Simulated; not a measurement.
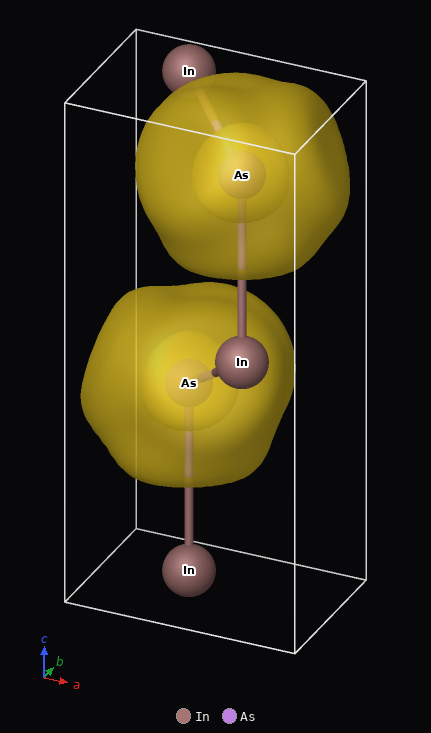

The picture shows: InAs. Isosurface of the electron localisation function at 0.55 (yellow), seen slightly off an axis. Core shells and regions of very low density are left out. Sticks mark near contacts.

Space group P6₃mc; a generated structure, not necessarily the stable one.

Theory: DFT HSE06, spin-orbit coupling, plane waves, PAW.

In a PAW calculation such maps are meaningful between the atoms, not at the nuclei.

Question: Identify the bonds, lone pairs and shells in this picture.

Answer: At this value the surface marks out two regions on As in which the atom's valence shell and bonds are merged, counted in one cell of 4 atoms. Regions shared between cells count once. Profiles from the grid: In–As (2.62 Å): the ELF peaks at about 0.80 between the atoms: localised, covalent bonding.

Question: Metal or insulator at this level of theory?

Answer: It is gapped, with a Kohn–Sham gap of 0.47 eV on the k-point mesh (the band edges may lie off the mesh, which would make the gap smaller).

The HSE06 single point with spin-orbit coupling behind this (4 atoms in its input) needed 2.5 min of wall time on 12 threads of AMD EPYC 7R43 (Zen 3), with a peak memory of 3.6 GiB. The host was shared with other jobs. The program was a development build.
